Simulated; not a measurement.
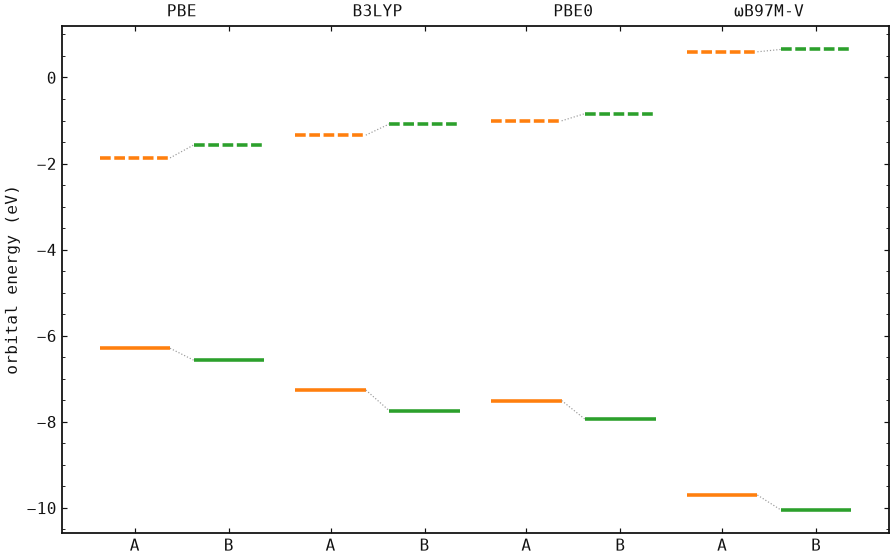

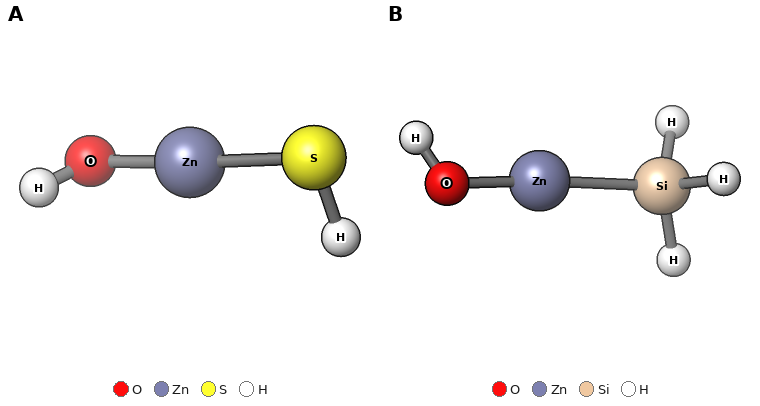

One change: A, ZnH₂SO (SMILES [OH][Zn][SH]), becomes B, ZnSiH₄O (SMILES [OH][Zn][SiH3]). SH on Zn is replaced by SiH₃. HOMO (solid) and LUMO (dashed) computed in def2-TZVPP at PBE0-D4/def2-TZVP geometries, both minima by their frequencies, gas phase. Empty levels above zero depend strongly on the basis.

Question: What does the change do to HOMO and LUMO?

Answer: PBE: the HOMO falls by 0.28 eV, the LUMO rises by 0.30 eV, and the separation goes from 4.42 to 5.00 eV. B3LYP: the HOMO falls by 0.48 eV, the LUMO rises by 0.26 eV, and the separation goes from 5.92 to 6.66 eV. PBE0: the HOMO falls by 0.44 eV, the LUMO rises by 0.17 eV, and the separation goes from 6.50 to 7.11 eV. ωB97M-V: the HOMO falls by 0.35 eV, the LUMO rises by 0.06 eV, and the separation goes from 10.30 to 10.70 eV.

Question: Do the functionals agree on the effect?

Answer: They agree on the direction for both levels; the HOMO shift lies between −0.48 and −0.28 eV and the LUMO shift between 0.06 and 0.30 eV, while the separations themselves differ by up to 5.9 eV between functionals.
